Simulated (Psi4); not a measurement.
# TPSS/aug-cc-pVDZ (density fitting with def2-universal-jkfit, sweep point 3) run of BH2Cl (SMILES BCl)

What is the vertical singlet–triplet gap of BH2Cl at TPSS/aug-cc-pVDZ (density fitting with def2-universal-jkfit, sweep point 3)? 

Program for the calculation: Psi4 1.11.

4 further runs of the same task are left out: 4 that didn't finish.

## 1. The molecule

BH2Cl has 4 atoms, charge 0, and is taken as a singlet. As SMILES, `BCl`. Geometry: relaxed at PBE0-D4/def2-TZVP.

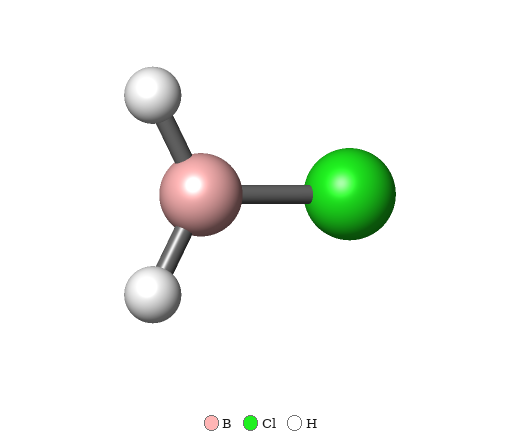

The structure, seen from a chosen angle (boron pink, chlorine green, hydrogen white).

## 2. The energy at TPSS/aug-cc-pVDZ (density fitting with def2-universal-jkfit, sweep point 3)

bclh2.in reads:

```
memory 1.6 GB

molecule molecule1 {
  0 1
  B     -0.22053104     0.04100706    -0.14229638
  Cl     2.57947616    -0.74700874     1.36287048
  H     -2.09041504    -1.05730177     0.45429016
  H     -0.16365028     1.64935296    -1.71322570
  units bohr
  symmetry c1
}

set {
  basis                aug-cc-pVDZ
  puream               true
  scf_type             df
  dft_radial_points    99
  dft_spherical_points 590
  df_basis_scf         def2-universal-jkfit
}

energy('tpss')
```

Command:

```
$ psi4 -i bclh2.in -o bclh2.out -n 1
```

bclh2.out:

```text
[...]
  Running in c1 symmetry.
[...]
  Nuclear repulsion =   37.783015980830257
[...]
  Multiplicity = 1
[...]
  Nalpha       = 12
  Nbeta        = 12
[...]
    Number of basis functions: 68
[...]
   @DF-RKS iter   1:  -486.17789923361994   -2.33634e-01   6.03001e-03 DIIS/ADIIS
[...]
   @DF-RKS iter   7:  -486.30443738280553   -1.59834e-07   8.01084e-07 DIIS
[...]
    Orbital Energies [Eh]
    ---------------------
    Doubly Occupied:
       1A   -101.020816     2A     -9.260272     3A     -7.036937
       4A     -7.033190     5A     -7.029094     6A     -6.660909
       7A     -0.795326     8A     -0.483917     9A     -0.371681
      10A     -0.367777    11A     -0.329184    12A     -0.273348
[...]
  @DF-RKS Final Energy:  -486.30443738280553
   => Energetics <=
    Nuclear Repulsion Energy =             37.7830159808302568
    One-Electron Energy =                -744.3087672624651532
    Two-Electron Energy =                 253.2988882090170932
    DFT Exchange-Correlation Energy =     -33.0775743101876571
    Empirical Dispersion Energy =           0.0000000000000000
    VV10 Nonlocal Energy =                  0.0000000000000000
    Total Energy =                       -486.3044373828055313
[...]
 Multipole Moments:
 ------------------------------------------------------------------------------------
     Multipole            Electronic (a.u.)      Nuclear  (a.u.)        Total (a.u.)
 ------------------------------------------------------------------------------------
 L = 1.  Multiply by 2.5417464519 to convert [e a0] to [Debye]
 Dipole X            :          2.0759553           -2.2620037           -0.1860484
 Dipole Y            :         -0.5841050            0.6365030            0.0523980
 Dipole Z            :          1.1157796           -1.2158337           -0.1000540
 Magnitude           :                                                    0.2176473
[...]
```

Wall time 15 s (1 thread of Intel Xeon Platinum 8375C at 2.90GHz (Ice Lake), shared host); peak memory 1.4 GiB.

## 3. The triplet, same level

job.in reads:

```
memory 1.6 GB

molecule molecule1 {
  0 3
  B     -0.22053104     0.04100706    -0.14229638
  Cl     2.57947616    -0.74700874     1.36287048
  H     -2.09041504    -1.05730177     0.45429016
  H     -0.16365028     1.64935296    -1.71322570
  units bohr
  symmetry c1
}

set basis aug-cc-pVDZ
set reference uks
set puream true
set scf_type df
set dft_radial_points 99
set dft_spherical_points 590
set df_basis_scf def2-universal-jkfit
set maxiter 150

result = energy("tpss")
```

Command:

```
$ psi4 -n 1 job.in job.out
```

job.out:

```text
[...]
  Running in c1 symmetry.
[...]
  Nuclear repulsion =   37.783015980830257
[...]
  Multiplicity = 3
[...]
  Nalpha       = 13
  Nbeta        = 11
[...]
    Number of basis functions: 68
[...]
   @DF-UKS iter   1:  -485.82463718270856    1.19628e-01   9.32182e-03 ADIIS/DIIS
[...]
   @DF-UKS iter   9:  -486.14119372420754   -7.96345e-08   9.56267e-07 DIIS
[...]
   @S^2 Observed:                2.003828725E+00
[...]
    Orbital Energies [Eh]
    ---------------------
    Alpha Occupied:
       1A   -101.071406     2A     -9.307730     3A     -7.087330
       4A     -7.081505     5A     -7.075862     6A     -6.615860
       7A     -0.832948     8A     -0.509834     9A     -0.411127
      10A     -0.391156    11A     -0.354263    12A     -0.326508
      13A     -0.123368
    Alpha Virtual:
      14A     -0.006758    15A      0.003647    16A      0.014492
      17A      0.022277    18A      0.045132    19A      0.060742
      20A      0.067673    21A      0.089268    22A      0.093016
      23A      0.099874    24A      0.112892    25A      0.127736
[...]
  @DF-UKS Final Energy:  -486.14119372420754
   => Energetics <=
    Nuclear Repulsion Energy =             37.7830159808302568
    One-Electron Energy =                -743.6023380209508105
    Two-Electron Energy =                 252.6948570060745283
    DFT Exchange-Correlation Energy =     -33.0167286901614858
    Empirical Dispersion Energy =           0.0000000000000000
    VV10 Nonlocal Energy =                  0.0000000000000000
    Total Energy =                       -486.1411937242075396
[...]
 Multipole Moments:
 ------------------------------------------------------------------------------------
     Multipole            Electronic (a.u.)      Nuclear  (a.u.)        Total (a.u.)
 ------------------------------------------------------------------------------------
 L = 1.  Multiply by 2.5417464519 to convert [e a0] to [Debye]
 Dipole X            :          2.4810612           -2.2620037            0.2190575
 Dipole Y            :         -0.6982165            0.6365030           -0.0617135
 Dipole Z            :          1.3336651           -1.2158337            0.1178314
 Magnitude           :                                                    0.2562791
[...]
```

Run time: 32 s. Hardware: 1 thread of Intel Xeon Platinum 8375C at 2.90GHz (Ice Lake), shared host; peak memory 1.4 GiB.

## 4. Outcome

Level: TPSS/aug-cc-pVDZ (density fitting with def2-universal-jkfit, sweep point 3).

| quantity | value |
| --- | --- |
| singlet: total energy | -486.30444 Eh |
| singlet: dipole moment | 0.55 D |
| singlet: HOMO energy | -7.44 eV |
| singlet: LUMO energy | -2.63 eV |
| singlet: HOMO–LUMO gap | 4.81 eV |
| triplet: total energy | -486.14119 Eh |
| triplet: dipole moment | 0.65 D |
| triplet: HOMO energy (highest over α and β) | -3.36 eV |
| triplet: ⟨S²⟩ | 2.004 |
| vertical energy of the triplet above the singlet | 4.442 eV |

What this shows: At this shape the triplet lies 4.44 eV (429 kJ/mol) above the singlet.
